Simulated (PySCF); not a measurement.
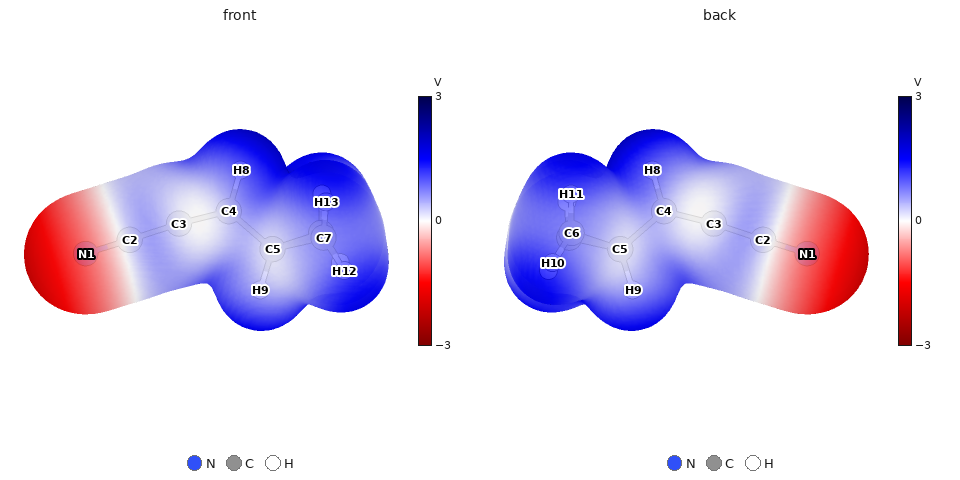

The picture shows: C₆H₆N (SMILES N#C/[C]=C\C1CC1) (doublet). The electrostatic potential painted on the density surface at 0.004 e/bohr³, seen from the front and from behind; red is negative and blue positive.

Geometry: GFN2-xTB.

The calculation used UKS B3LYP, pcH-1 on C H N, non-relativistic, mean-field spin-orbit, GIAO (PySCF 2.14.0, density-fitted response routines).

| atom | x (Å) | y (Å) | z (Å) |
| --- | --- | --- | --- |
| N | 4.3140 | 0.2793 | -1.0120 |
| C | 3.2334 | 0.0167 | -0.6470 |
| C | 2.0251 | -0.2948 | -0.2256 |
| C | 0.8014 | -0.5201 | 0.1516 |
| C | -0.3486 | 0.3523 | -0.1430 |
| C | -1.6966 | -0.2823 | -0.3803 |
| C | -1.4495 | 0.4716 | 0.8816 |
| H | 0.5676 | -1.4109 | 0.7311 |
| H | -0.1027 | 1.2355 | -0.7184 |
| H | -2.3282 | 0.1580 | -1.1359 |
| H | -1.7643 | -1.3587 | -0.3299 |
| H | -1.9087 | 1.4395 | 1.0093 |
| H | -1.3475 | -0.0856 | 1.8007 |

Which sites attract a positive test charge, and which a negative one?

Answer. A positive charge is drawn to the negative regions and a negative charge to the positive ones. The most negative region (about −2.0 V) lies over N1, the most positive (about +1.9 V) over C4, C6, C7 and H8. N1 is a likely acceptor of a hydrogen bond.

The PySCF run behind this (13 atoms in its input) took 42 s of wall time on one thread of Arm Neoverse V2, with a peak memory of 0.89 GiB. The host was shared, so the time is rough.
